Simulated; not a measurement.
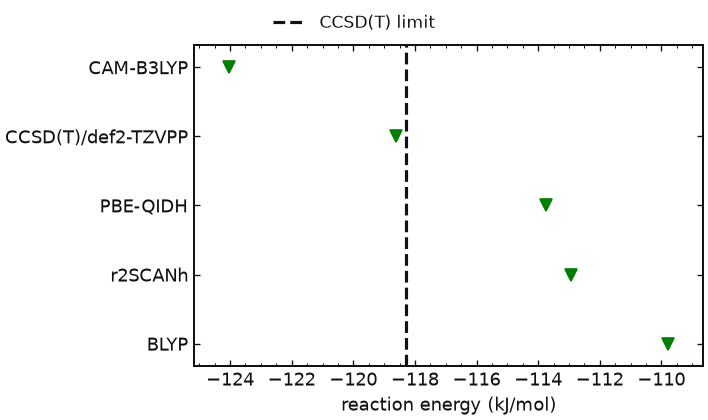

Electronic reaction energy of CH₇ClOSi₂ (C[SiH2][SiH](O)Cl) → CH₇ClOSi₂ (C[SiH2]O[SiH2]Cl) (SMILES in brackets) at several levels (functionals in def2-TZVPP unless a basis is named), isolated molecules at PBE0-D4 triple-zeta geometries, minima by their frequencies, no zero-point or thermal terms. The line is frozen-core CCSD(T) at the basis limit (MP2 extrapolated from triple and quadruple zeta, plus CCSD(T) less MP2 in a smaller set). PBE-QIDH holds a correlation term that converges slowly with the basis, so part of the distance to the limit is basis error. No dispersion term is added to PBE-QIDH. The distance of CCSD(T)/def2-TZVPP to the limit includes basis error.

Question: What range do the values span, the line included?

Answer: From −124.0 kJ/mol (CAM-B3LYP) to −109.8 kJ/mol (BLYP).

Question: Give the values.

Answer:
| level | kJ/mol | less CCSD(T) limit |
| --- | --- | --- |
| CAM-B3LYP | −124.0 | −5.7 |
| CCSD(T)/def2-TZVPP | −118.6 | −0.3 |
| PBE-QIDH | −113.8 | 4.5 |
| r2SCANh | −112.9 | 5.3 |
| BLYP | −109.8 | 8.5 |
| CCSD(T) limit | −118.3 | 0.0 |

Known limits of this run: one conformer of each flexible molecule.
